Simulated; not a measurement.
## Electronic structure of GeH₄O₃ in real space

The calculation's input:

```
crystal:
  periodic: [false, false, false]
  atoms:
    - { symbol: Ge, position_ang: [0.0, 0.0, 0.0] }
    - { symbol: O, position_ang: [0.0, 0.0, 1.77] }
    - { symbol: H, position_ang: [-0.9095, -0.2814, 2.1071] }
    - { symbol: O, position_ang: [1.6691, 0.0, -0.5894] }
    - { symbol: H, position_ang: [1.9855, -0.9521, -0.7061] }
    - { symbol: H, position_ang: [-0.73, 1.2648, -0.5162] }
    - { symbol: O, position_ang: [-0.8337, -1.4443, -0.5894] }
    - { symbol: H, position_ang: [-1.2883, -1.91, 0.183] }
basis:
  gaussian: { orbitals: def2-SVP }
hamiltonian:
  xc: cam_b3lyp
relax:
  f_tol: 0.02
  max_steps: 40
output:
  orbitals: {}
```

Command:

```sh
dft run input.yaml --threads 2 --pin off --max-ram 3072MiB --backend cpu --events-out ev --progress --plain --runs-dir out
```

The fields are those of the run's last geometry, not of the input's.

Theory: RKS CAM-B3LYP/def2-SVP.

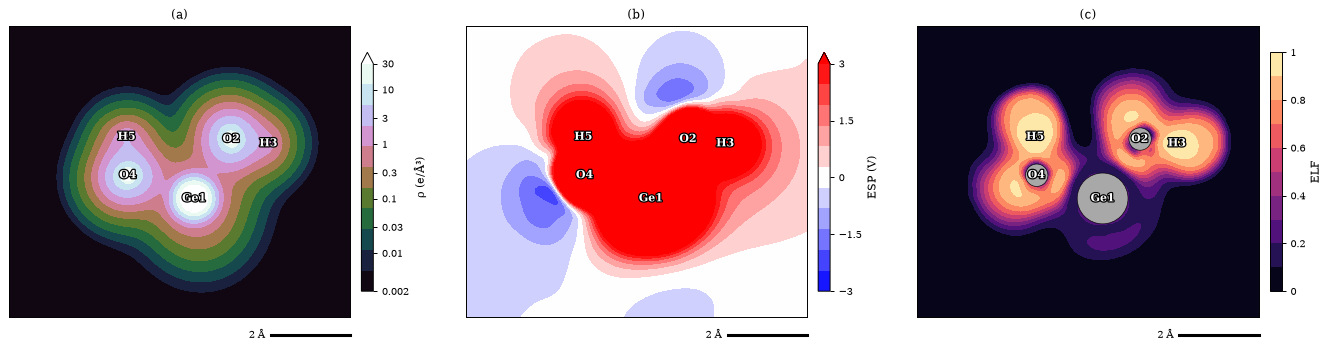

Figure 1. (a) electron density; (b) electrostatic potential; (c) ELF on the plane of atoms O2, Ge1 and O4. Grey discs cover the atomic cores in the ELF map.

Q: Interpret the plot.

A: The section cuts through Ge, O and H sites.
Ge–O (1.76 Å): ρ at the midpoint is about 1 e/Å³; the ELF peaks at about 0.85 in the valence shell of O, 0.6 Å from its nucleus, and is about 0.30 at the midpoint.
O–H (0.96 Å): the density is about 3.6 e/Å³ at the midpoint; the ELF climbs to about 1 towards the hydrogen, as it does in any bond to H; an ordinary covalent bond to hydrogen.
The ELF also peaks beside O4 and O2, away from the bonds: lone-pair regions.
In this plane, outside the dense part of the molecule, the potential is most negative (−2.2 V) near O4.

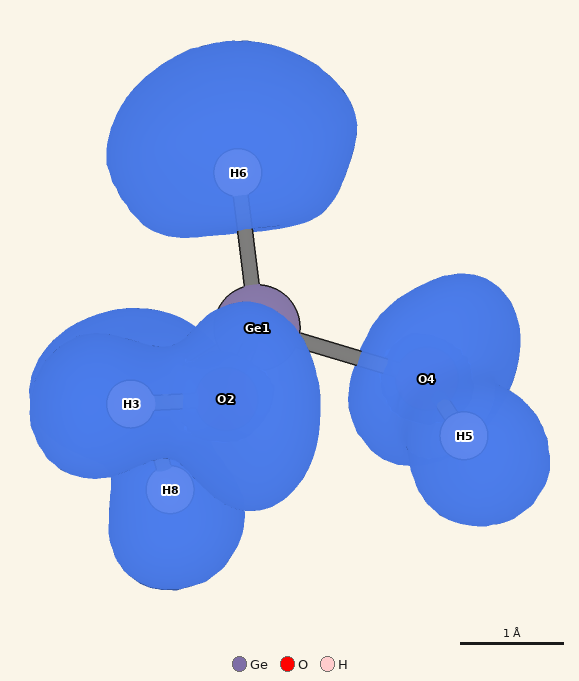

Figure 2. Isosurface of the ELF at 0.75 (blue), seen from one side. Core shells and regions of very low density are left out.

Q: Where are the electrons localised?

A: The surface consists of one region around a hydrogen nucleus and three joined regions spread over several atoms (H, O), in which their bonds and any lone pairs are merged.

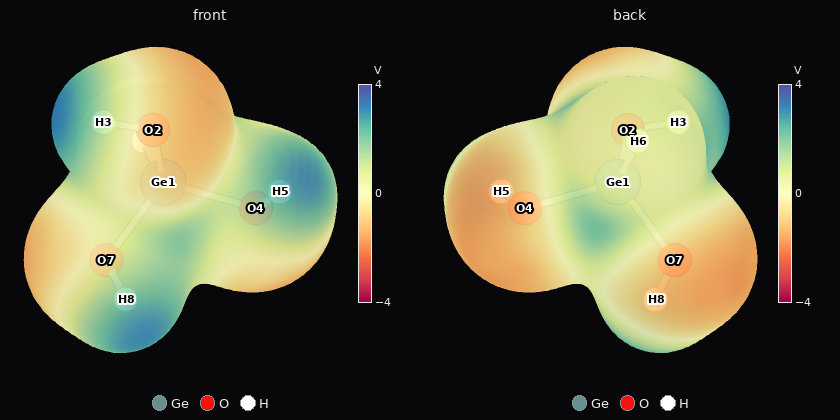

Figure 3. The electrostatic potential painted on the density surface at 0.004 e/bohr³, seen from the front and from behind; the colour scale runs from red (negative) to blue (positive).

Q: Which sites attract a positive test charge, and which a negative one?

A: A positive charge is drawn to the negative regions and a negative charge to the positive ones. The most negative region (about −1.8 V) lies over O4 and O7, the most positive (about +3.2 V) over H3 and H8.

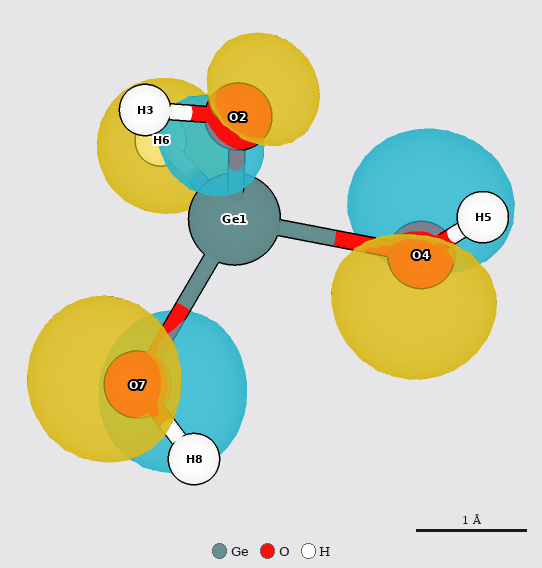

Figure 4. The HOMO at ±0.15 Å⁻³ᐟ² (yellow and cyan are the two phases), seen at a tilt.

Q: Describe this orbital and give its energy.

A: By Hirshfeld shares it lies mainly on O4 (about 40 %), O7 (about 35 %), Ge1 (about 10 %), O2 (about 10 %) and H6 (about 5 %); largely a combination of lone pairs on O4, O7 and O2. Its energy is −10.05 eV.

Run time: the CAM-B3LYP/def2-SVP relaxation behind this (8 atoms in its input) needed 53 s (wall time) on 2 threads of Arm Neoverse V1, with a peak memory of 0.23 GiB. The host was shared, and the program was a development build.
